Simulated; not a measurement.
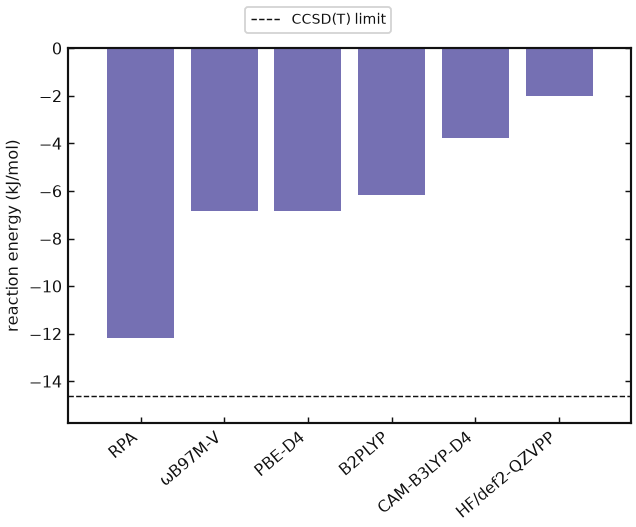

Electronic reaction energy of BH₃S (BS) + CF₃ (F[C](F)F) [doublet] → BH₂S ([BH]S) [doublet] + CHF₃ (FC(F)F) (SMILES in brackets) at several levels (functionals in def2-TZVPP unless a basis is named), isolated molecules at PBE0-D4 triple-zeta geometries, minima by their frequencies, no zero-point or thermal terms. The line is frozen-core CCSD(T) at the basis limit (MP2 extrapolated from triple and quadruple zeta, plus CCSD(T) less MP2 in a smaller set). RPA and B2PLYP hold a correlation term that converges slowly with the basis, so part of the distance to the limit is basis error. No dispersion term is added to B2PLYP.

What do zero-point energy and temperature add?

Zero-point change 4.6 kJ/mol; at 298.15 K and 1 bar the CCSD(T) limit plus thermal terms gives an enthalpy of reaction of −10.0 and a free energy of −9.2 kJ/mol (harmonic PBE0-D4 modes, ideal gas).

Which level comes closest to the line (CCSD(T) limit), and which misses most?

Closest RPA (−12.2 kJ/mol), against −14.6 kJ/mol; farthest HF/def2-QZVPP (−2.0 kJ/mol).
